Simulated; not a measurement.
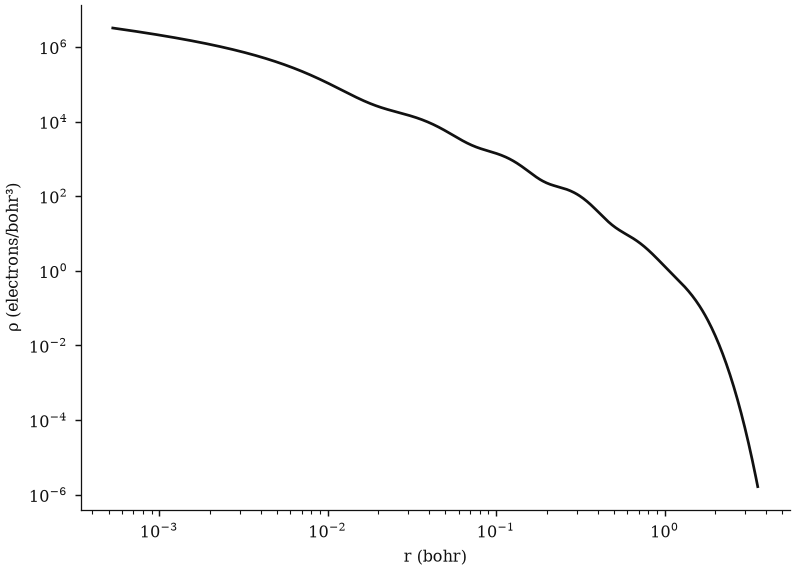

The Am¹³⁺ ion; electrons: [Kr] 4d10 4f14 5s2 5p5 5d10 6s2 6p3 (high spin). Method: scalar-relativistic Kohn-Sham, PBEsol, spin-polarised, spherical densities, finite nucleus; computed with the in-house radial solver.

The plot shows the electron density ρ(r) on a logarithmic scale.

**Read the plot.**

The density falls from 3.2×10⁶ electrons/bohr³ at the inner end (r = 0.00053 bohr) to 0.001 at r = 2.53 bohr, a common measure of the size of an atom or ion. The steps in the slope mark the shells; the radial density has its minima at 0.016, 0.071 and 0.20 bohr.

The run behind this took 0.38 s of wall time on one thread (processor not recorded).
